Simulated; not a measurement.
InSb wire along [111], 14 atoms a period, H-terminated: electronic bands.

Method: DFT r2SCAN, plane waves, PAW; bands of a perfect wire at the PBE geometry; PAW set soft_1. Run with cutoff 500 eV, 1×1×6 k-mesh, Fermi-Dirac occupations, smearing width 0.05 eV, PAW set soft 1. The program's warnings: k point list ram cut. Spin-orbit coupling is left out.

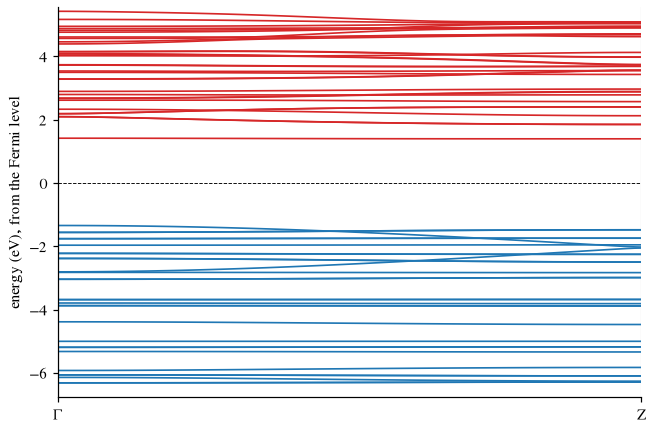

Electronic bands along the path; lines of filled and empty bands in two colours.

What does this show?

On this path the gap is indirect, 2.74 eV, with the valence top at Γ and the conduction bottom between Γ and Z. The least direct gap is 2.76 eV. The 214 valence electrons fill 107 bands exactly, which allows a gap.

Electronic bands along the path, in eV, zero at the Fermi level; v1 is the highest filled band, c1 the lowest empty one:

| point | v4 | v3 | v2 | v1 | c1 | c2 | c3 | c4 |
| --- | --- | --- | --- | --- | --- | --- | --- | --- |
| Γ | -1.76 | -1.56 | -1.56 | -1.34 | 1.42 | 2.09 | 2.10 | 2.19 |
| Z | -1.74 | -1.74 | -1.48 | -1.48 | 1.40 | 1.85 | 1.85 | 2.13 |

The run (SCF and bands, r2SCAN, In7Sb7H18, 32 atoms, k-mesh 1×1×6, cutoff 500 eV) took 20 min on 4 threads of Arm Neoverse V2, shared host.

[Hosts, paths, dates, database ids (printed as entryN), source tags and the programs' standing remarks are cut or masked in the printed files.]
